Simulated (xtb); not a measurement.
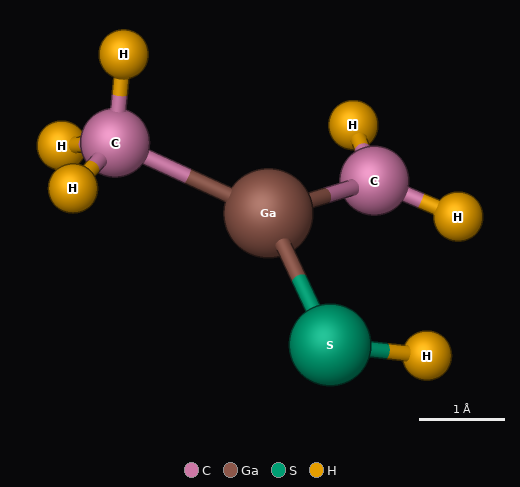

The structure (ball-and-stick view, seen at a tilt). Sticks mark near contacts. Bond lengths as drawn: C–Ga 1.99 to 2.03 Å, C–H 1.08 to 1.09 Å, Ga–S 2.24 Å and H–S 1.33 Å.

# C2H6GaS: energy and gradient calculation

The run: energy and gradient calculation of C2H6GaS, multiplicity 2. Method and program: GFN2-xTB (xtb 6.7.1).

The geometry was optimised with GFN2-xTB.

Output:
```
* xtb version 6.7.1
   ID    Z sym.   atoms
    1    6 C      1, 3
    2   31 Ga     2
    3   16 S      4
    4    1 H      5-10

           -------------------------------------------------
          |                Calculation Setup                |
           -------------------------------------------------

          program call               : xtb --json --uhf 1 --grad --parallel 1 -- start.xyz
          coordinate file            : start.xyz
          omp threads                :                     1

           -------------------------------------------------
          |                 G F N 2 - x T B                 |
           -------------------------------------------------

      * Hamiltonian:
        H0-scaling (s, p, d)           1.850000    2.230000    2.230000
        zeta-weighting                 0.500000
      * Dispersion:
        s8                             2.700000
        a1                             0.520000
        a2                             5.000000
        s9                             5.000000
      * Repulsion:
        kExp                           1.500000    1.000000
        rExp                           1.000000
      * Coulomb:
        alpha                          2.000000
        third order                    shell-resolved
        anisotropic                    true
        a3                             3.000000
        a5                             4.000000
        cn-shift                       1.200000
        cn-exp                         4.000000
        max-rad                        5.000000

          ...................................................
          :                      SETUP                      :
          :.................................................:
          :  # basis functions                  34          :
          :  # atomic orbitals                  32          :
          :  # shells                           16          :
          :  # electrons                        23          :
          :  max. iterations                   250          :
          :  Hamiltonian                  GFN2-xTB          :
          :  restarted?                      false          :
          :  GBSA solvation                  false          :
          :  PC potential                    false          :
          :  electronic temp.          300.0000000     K    :
          :  accuracy                    1.0000000          :
          :  -> integral cutoff          0.2500000E+02      :
          :  -> integral neglect         0.1000000E-07      :
          :  -> SCF convergence          0.1000000E-05 Eh   :
          :  -> wf. convergence          0.1000000E-03 e    :
          :  Broyden damping             0.4000000          :
          :  net charge                          0          :
          :  unpaired electrons                  1          :
          ...................................................

 iter      E             dE          RMSdq      gap      omega  full diag
   1    -11.7775633 -0.117776E+02  0.116E+01    3.00       0.0  T
   2    -11.8010552 -0.234919E-01  0.626E+00    3.70       1.0  T
   3    -11.7996850  0.137028E-02  0.390E+00    2.99       1.0  T
   4    -11.8040967 -0.441170E-02  0.157E+00    3.68       1.0  T
   5    -11.8072683 -0.317165E-02  0.890E-01    3.53       1.0  T
   6    -11.8073692 -0.100894E-03  0.547E-01    3.53       1.0  T
   7    -11.8075982 -0.228984E-03  0.159E-01    3.47       1.0  T
   8    -11.8076053 -0.714164E-05  0.329E-02    3.46       1.0  T
   9    -11.8076071 -0.182222E-05  0.142E-02    3.45       2.2  T
  10    -11.8076074 -0.238404E-06  0.585E-03    3.46       5.4  T
  11    -11.8076074 -0.299858E-07  0.185E-03    3.46      17.1  T
  12    -11.8076074 -0.101971E-07  0.515E-04    3.46      61.4  T
  13    -11.8076074 -0.463007E-09  0.140E-04    3.46     225.7  T

   *** convergence criteria satisfied after 13 iterations ***

         #    Occupation            Energy/Eh            Energy/eV
      -------------------------------------------------------------
         1        2.0000           -0.7022182             -19.1083
       ...           ...                  ...                  ...
         6        2.0000           -0.4848874             -13.1945
         7        2.0000           -0.4825857             -13.1318
         8        2.0000           -0.4787737             -13.0281
         9        2.0000           -0.4120004             -11.2111
        10        2.0000           -0.4027129             -10.9584
        11        2.0000           -0.3877546             -10.5513
        12        1.0000           -0.3642622              -9.9121 (HOMO)
        13                         -0.2372722              -6.4565 (LUMO)
        14                         -0.1486136              -4.0440
        15                         -0.1420528              -3.8655
        16                         -0.0375036              -1.0205
        17                         -0.0239268              -0.6511
       ...                                ...                  ...
        32                          1.3895033              37.8103
      -------------------------------------------------------------
                  HL-Gap            0.1269900 Eh            3.4556 eV
             Fermi-level           -0.3383878 Eh           -9.2080 eV

 SCC (total)                   0 d,  0 h,  0 min,  0.016 sec
 SCC setup                      ...        0 min,  0.000 sec (  1.016%)
 Dispersion                     ...        0 min,  0.000 sec (  0.516%)
 classical contributions        ...        0 min,  0.000 sec (  0.207%)
 integral evaluation            ...        0 min,  0.002 sec ( 15.480%)
 iterations                     ...        0 min,  0.008 sec ( 51.316%)
 molecular gradient             ...        0 min,  0.005 sec ( 29.931%)
 printout                       ...        0 min,  0.000 sec (  1.389%)

         :::::::::::::::::::::::::::::::::::::::::::::::::::::
         ::                     SUMMARY                     ::
         :::::::::::::::::::::::::::::::::::::::::::::::::::::
         :: total energy             -11.698315491812 Eh    ::
         :: gradient norm              0.000561480523 Eh/a0 ::
         :: HOMO-LUMO gap              3.455573838143 eV    ::
         ::.................................................::
         :: SCC energy               -11.807594272590 Eh    ::
         :: -> isotropic ES            0.016354493238 Eh    ::
         :: -> anisotropic ES         -0.001558812001 Eh    ::
         :: -> anisotropic XC          0.006204961207 Eh    ::
         :: -> dispersion             -0.005239628015 Eh    ::
         :: repulsion energy           0.109278780778 Eh    ::
         :: add. restraining           0.000000000000 Eh    ::
         :: total charge               0.000000000001 e     ::
         :::::::::::::::::::::::::::::::::::::::::::::::::::::

           -------------------------------------------------
          |                Property Printout                |
           -------------------------------------------------

    * Orbital Energies and Occupations

         #    Occupation            Energy/Eh            Energy/eV
      -------------------------------------------------------------
         1        2.0000           -0.7022182             -19.1083
         2        2.0000           -0.5984017             -16.2833
         3        2.0000           -0.5847956             -15.9131
         4        2.0000           -0.5360100             -14.5856
         5        2.0000           -0.4927526             -13.4085
         6        2.0000           -0.4848874             -13.1945
         7        2.0000           -0.4825857             -13.1318
         8        2.0000           -0.4787737             -13.0281
         9        2.0000           -0.4120004             -11.2111
        10        2.0000           -0.4027129             -10.9584
        11        2.0000           -0.3877546             -10.5513
        12        1.0000           -0.3642622              -9.9121 (HOMO)
        13                         -0.2372722              -6.4565 (LUMO)
        14                         -0.1486136              -4.0440
        15                         -0.1420528              -3.8655
        16                         -0.0375036              -1.0205
        17                         -0.0239268              -0.6511
        18                         -0.0073190              -0.1992
        19                          0.0121101               0.3295
        20                          0.0367225               0.9993
        21                          0.0712290               1.9382
        22                          0.0802857               2.1847
        23                          0.1149415               3.1277
       ...                                ...                  ...
        32                          1.3895033              37.8103
      -------------------------------------------------------------
                  HL-Gap            0.1269900 Eh            3.4556 eV
             Fermi-level           -0.3383878 Eh           -9.2080 eV

     #   Z          covCN         q      C6AA      α(0)
     1   6 C        2.713    -0.128    31.234     9.148
     2  31 Ga       2.579     0.026   218.110    33.119
     3   6 C        3.626    -0.144    23.758     7.022
     4  16 S        1.785    -0.305   154.270    20.906
     5   1 H        0.925     0.067     2.116     2.275
     6   1 H        0.925     0.076     2.021     2.223
     7   1 H        0.924     0.066     2.128     2.281
     8   1 H        0.924     0.080     1.983     2.202
     9   1 H        0.924     0.067     2.118     2.276
    10   1 H        0.923     0.194     1.128     1.661

 Mol. C6AA /au·bohr⁶  :       2066.579900
 Mol. C8AA /au·bohr⁸  :     105668.828412
 Mol. α(0) /au        :         83.113096

Wiberg/Mayer (AO) data.
largest (>0.10) Wiberg bond orders for each atom

 ---------------------------------------------------------------------------
     #   Z sym  total        # sym  WBO       # sym  WBO       # sym  WBO
 ---------------------------------------------------------------------------
     1   6 C    3.187 --     2 Ga   1.044     5 H    0.941     6 H    0.929
                             3 C    0.137     4 S    0.133
     2  31 Ga   3.390 --     4 S    1.074     1 C    1.044     3 C    0.920
     3   6 C    3.978 --     7 H    0.930     9 H    0.928     8 H    0.925
                             2 Ga   0.920     1 C    0.137     4 S    0.127
     4  16 S    2.242 --     2 Ga   1.074    10 H    0.896     1 C    0.133
                             3 C    0.127
     5   1 H    0.995 --     1 C    0.941
     6   1 H    0.993 --     1 C    0.929
     7   1 H    0.996 --     3 C    0.930
     8   1 H    0.992 --     3 C    0.925
     9   1 H    0.995 --     3 C    0.928
    10   1 H    0.962 --     4 S    0.896
 ---------------------------------------------------------------------------

Topologies differ in total number of bonds
Writing topology from bond orders to xtbtopo.mol

molecular dipole:
                 x           y           z       tot (Debye)
 q only:       -0.397       0.070       0.653
   full:       -0.525       0.019       1.070       3.031
molecular quadrupole (traceless):
                xx          xy          yy          xz          yz          zz
 q only:        1.312      -3.213       1.798       3.704      -2.204      -3.111
  q+dip:        3.381      -5.310       2.916       4.789      -2.144      -6.297
   full:        2.775      -2.654       4.150       5.328      -1.027      -6.925

           -------------------------------------------------
          | TOTAL ENERGY              -11.698315491812 Eh   |
          | GRADIENT NORM               0.000561480523 Eh/α |
          | HOMO-LUMO GAP               3.455573838143 eV   |
           -------------------------------------------------

------------------------------------------------------------------------
------------------------------------------------------------------------
 total:
 *  cpu-time:     0 d,  0 h,  0 min,  0.037 sec
 * ratio c/w:     0.999 speedup
 SCF:
 *  cpu-time:     0 d,  0 h,  0 min,  0.016 sec
 * ratio c/w:     0.999 speedup
```

Standard error:
```
normal termination of xtb
```

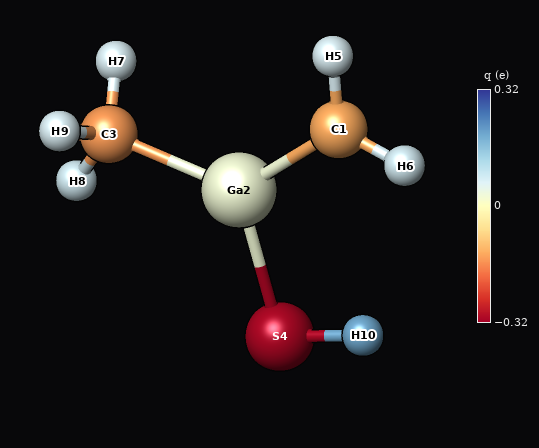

Mulliken charges, as the colour of each atom (ball-and-stick view, seen at a tilt; atoms are numbered from 1 in the order of the input). By element: C −0.14 to −0.13, Ga +0.03, S −0.31 and H +0.07 to +0.19 e.

This output came from the following input.

Input (start.xyz):
```
10
start
C     -1.596037     0.985773     0.369801
Ga     0.042283     0.063104    -0.267365
C      1.265849    -1.168954     0.787980
S      0.537827     0.462863    -2.415103
H     -2.019385     0.819957     1.352984
H     -2.163186     1.697304    -0.224294
H      0.703985    -1.957938     1.293979
H      1.984637    -1.631789     0.104942
H      1.821305    -0.611633     1.547229
H     -0.493878     1.290213    -2.547153
```

Launched with:
```bash
xtb --json --uhf 1 --grad --parallel 1 -- start.xyz | tee start.out
```

Results in brief:

```csv
quantity,value
outcome,converged
electrons treated,23
total energy,−11.698315 hartree
dispersion energy,−0.005240 hartree
basis functions,34
largest force,0.017 eV/Å
dipole moment,3.03 D
hardware,"1 thread of Intel Xeon @ 2.50GHz (Skylake/Cascade Lake), 16 GiB of memory available, shared host"
peak memory,0.072 GiB
```
